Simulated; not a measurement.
C₂H₇BSi (SMILES BC1C[SiH2]1)

The calculation's input:

```
crystal:
  periodic: [false, false, false]
  atoms:
    - {symbol: B, position_ang: [-0.921270, 1.093167, -0.547696]}
    - {symbol: C, position_ang: [0.217164, 0.728624, 0.352726]}
    - {symbol: C, position_ang: [0.260553, -0.522586, 1.206449]}
    - {symbol: Si, position_ang: [0.475257, -0.938664, -0.581127]}
    - {symbol: H, position_ang: [-0.808170, 2.000482, -1.319929]}
    - {symbol: H, position_ang: [-1.944586, 0.462961, -0.509391]}
    - {symbol: H, position_ang: [1.137638, 1.310146, 0.329762]}
    - {symbol: H, position_ang: [1.104666, -0.619437, 1.880092]}
    - {symbol: H, position_ang: [-0.684436, -0.824824, 1.648435]}
    - {symbol: H, position_ang: [1.833287, -1.126612, -1.125724]}
    - {symbol: H, position_ang: [-0.604704, -1.620258, -1.313098]}
basis:
  gaussian: {orbitals: def2-TZVPP}
hamiltonian: {xc: pbe0, dispersion: d4}
output: {orbitals: {seedname: orbitals}}
```

Command:

```sh
dft run in.yaml --threads 2 --pin off --events-out ev --progress --plain --max-ram 4352MiB
```

Geometry: PBE0-D4/def2-TZVP.

Theory: RKS PBE0-D4/def2-TZVPP.

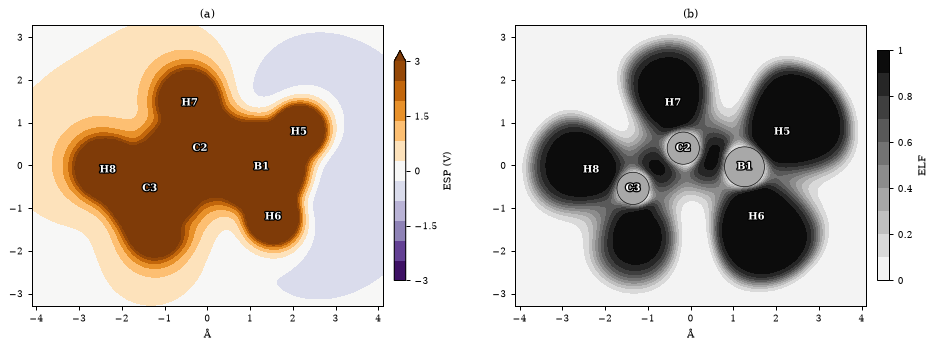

Figure 1. (a) molecular electrostatic potential; (b) electron localisation function on the plane of atoms B1, C2 and H7. Grey discs cover the atomic cores in the ELF map.

Q: Interpret the plot.

A: The section cuts through B, C and H sites.
C–B (1.50 Å): the ELF peaks at about 0.95 between the atoms; a covalent bond.
C–C (1.52 Å): the ELF peaks at about 0.90 between the atoms; a covalent bond.
C–H (1.08 Å): the ELF climbs to about 1 towards the hydrogen, as it does in any bond to H: an ordinary covalent bond to hydrogen.
B–H (1.20 Å): the ELF climbs to about 1 towards the hydrogen (a covalent bond by its length).
In this plane, outside the dense part of the molecule, the potential is most negative (−0.8 V) near H5.

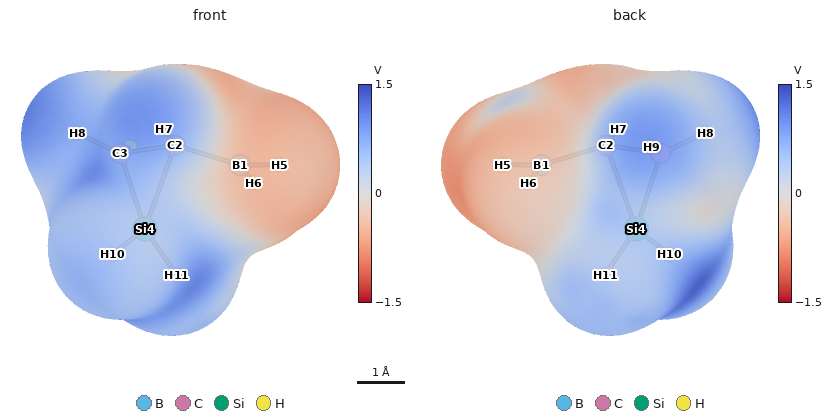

Figure 2. The molecular electrostatic potential painted on the density surface at 0.002 e/bohr³, seen from the front and from behind; red is negative and blue positive.

Q: Describe the electrostatic potential map.

A: The most negative region (about −0.8 V, or −18 kcal/mol for a unit charge) lies over H6, the most positive (about +1.3 V, or +30 kcal/mol for a unit charge) over Si4.

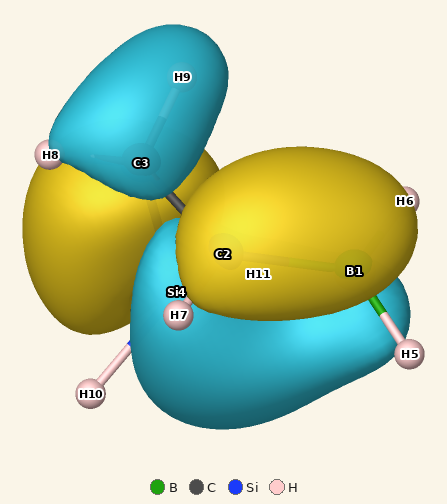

Figure 3. The HOMO at ±0.1 Å⁻³ᐟ² (yellow and cyan are the two phases), seen at an oblique angle.

Q: Where does this orbital lie, and at what energy?

A: By Hirshfeld shares it lies mainly on Si4 (about 30 %), C2 (about 25 %), C3 (about 20 %) and B1 (about 15 %). Its energy is −7.23 eV.

The PBE0-D4/def2-TZVPP single point behind this (11 atoms in its input) took 4.2 s of wall time on 2 threads of Arm Neoverse V2. The host was shared with other jobs. The program was a development build.
